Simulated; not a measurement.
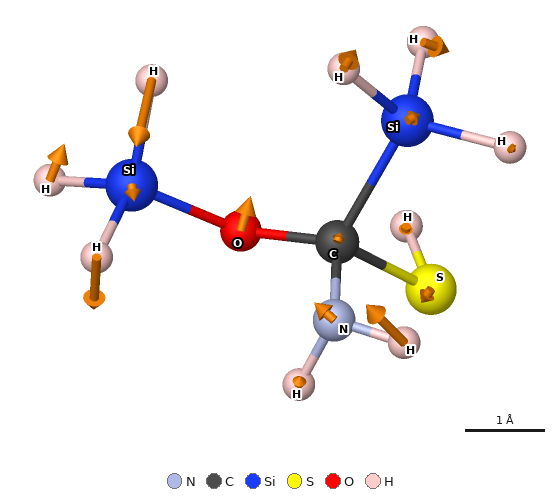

A relaxation of CH9NOSSi2. The starting structure is drawn; orange arrows show the displacements, at their true length. The two geometries are superimposed by the best rigid fit.

A ball-and-stick model, seen face on.

The run was meant to prepare an end point of a later path (inversion) calculation, from a guessed geometry; whether the relaxed structure still is that end point isn't judged here.

The calculation used an electronic-structure code, RKS PBE0-D4/def2-SVP. (no spin polarisation; force threshold 0.015 eV/Å; at most 40 steps)

What happened in the run?

The atom that moves furthest after the best rigid fit is an H atom (1.26 Å). By element the largest moves are H 1.26 Å, O 0.47 Å, N 0.35 Å, S 0.24 Å, Si 0.23 Å, C 0.14 Å. Near-neighbour distances that change, for instance: N–Si 3.284 → 2.794 Å, C–S 1.807 → 1.864 Å, H–N 0.959 → 1.016 Å, H–S 1.307 → 1.350 Å. Bond angles that change, for instance: Si–C–O 119.7° → 108.3°, C–N–H 102.2° → 112.6°, Si–C–S 101.1° → 107.5°. Among other motions, groups turn about C–O by about 40°, C–N by about 35°. Over 14 accepted moves (16 points after the start) the energy falls by 14.6 kcal/mol. The largest force component goes from 4.7 to 0.0078 eV/Å. The line search rejected the trial steps at points 3, 11 of the run, counted from 0. Cost: 77 s on 2 threads of Intel(R) Xeon(R) Platinum 8488C (Sapphire Rapids) (shared host), peak memory 0.44 GiB.
